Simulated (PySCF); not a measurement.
# C5H8Cl2Si: what the fields show

```yaml
atoms:
  - { symbol: C, position_ang: [-2.6518, 0.6141, -0.7612] }
  - { symbol: C, position_ang: [-2.3168, -0.6522, 0.0295] }
  - { symbol: C, position_ang: [-0.8937, -0.7554, 0.2650] }
  - { symbol: C, position_ang: [0.2986, -0.8039, 0.4448] }
  - { symbol: Si, position_ang: [2.1200, -0.8742, 0.6770] }
  - { symbol: C, position_ang: [2.7391, 0.8794, 0.1501] }
  - { symbol: Cl, position_ang: [2.2771, 1.2091, -1.5338] }
  - { symbol: Cl, position_ang: [4.5085, 0.9583, 0.3066] }
  - { symbol: H, position_ang: [-3.7236, 0.6721, -0.9383] }
  - { symbol: H, position_ang: [-2.1375, 0.6092, -1.7193] }
  - { symbol: H, position_ang: [-2.3409, 1.4989, -0.2105] }
  - { symbol: H, position_ang: [-2.6460, -1.5364, -0.5242] }
  - { symbol: H, position_ang: [-2.8340, -0.6411, 0.9935] }
  - { symbol: H, position_ang: [2.7616, -1.8356, -0.2147] }
  - { symbol: H, position_ang: [2.4926, -1.0335, 2.0830] }
  - { symbol: H, position_ang: [2.3392, 1.7001, 0.7436] }
```

Geometry: GFN2-xTB.

Level of theory: PySCF 2.14.0, wB97X-D/def2-SVPD, SCF density, gas phase.

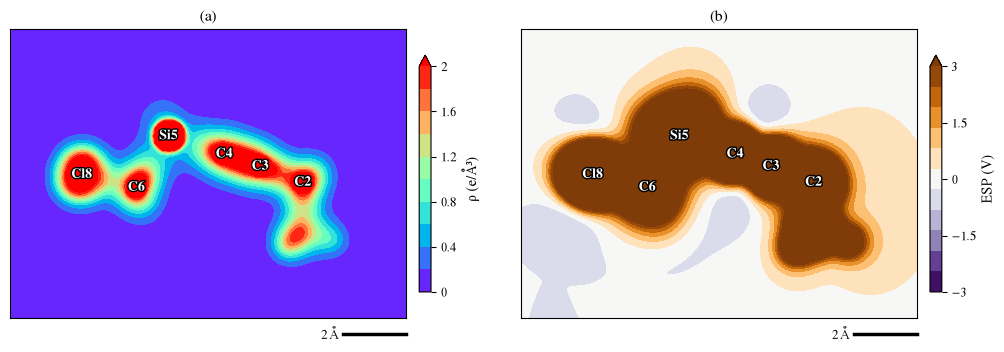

Figure 1. (a) total electron density; (b) molecular electrostatic potential on the plane of atoms Si5, C6 and Cl8.

> Describe what can be read from this map.

The section cuts through C, Si and Cl sites. C–C (1.21 Å): ρ is about 2.7 e/Å³ halfway. C–Cl (1.78 Å): ρ at the midpoint is about 1.3 e/Å³. C–Si (1.84 Å): the density is about 0.96 e/Å³ at the midpoint. C–Si (1.93 Å): ρ is about 0.91 e/Å³ halfway. In this plane, outside the dense part of the molecule, the potential is most negative (−0.7 V) near C4.

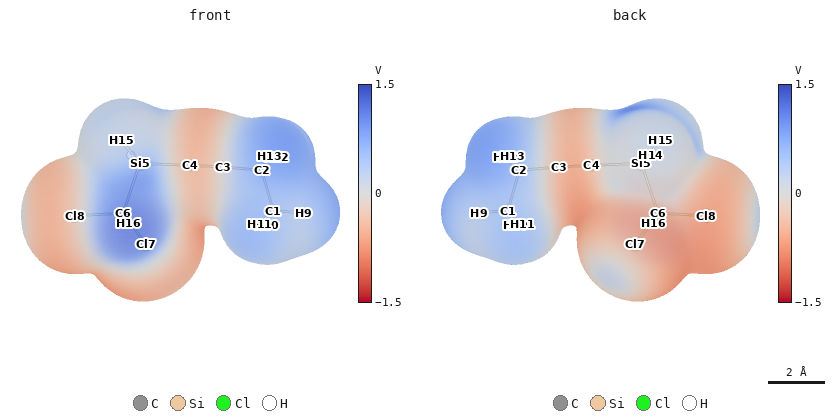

Figure 2. The molecular electrostatic potential painted on the density surface at 0.001 e/bohr³, seen from the front and from behind; red is negative and blue positive.

> Which sites attract a positive test charge, and which a negative one?

A positive charge is drawn to the negative regions and a negative charge to the positive ones. The most negative region (about −0.8 V, or −18 kcal/mol for a unit charge) lies over C4, Cl7 and Cl8, the most positive (about +1.0 V, or +23 kcal/mol for a unit charge) over Si5 and H16. Cl7 shows a σ-hole: about +0.2 V at the tip opposite its bond, against about −0.6 V, or −14 kcal/mol for a unit charge on its flanks. Cl8 shows a σ-hole: about +0.2 V at the tip opposite its bond, against about −0.5 V, or −12 kcal/mol for a unit charge on its flanks.

> How polar is the molecule by this calculation?

Its dipole moment is 3.23 D.

Run time: the TDDFT wB97X-D/def2-SVPD run behind this (16 atoms in its input) took 2.2 min on one thread of Arm Neoverse N1, with a peak memory of 1 GiB. The host was shared with other jobs, which can slow a run.
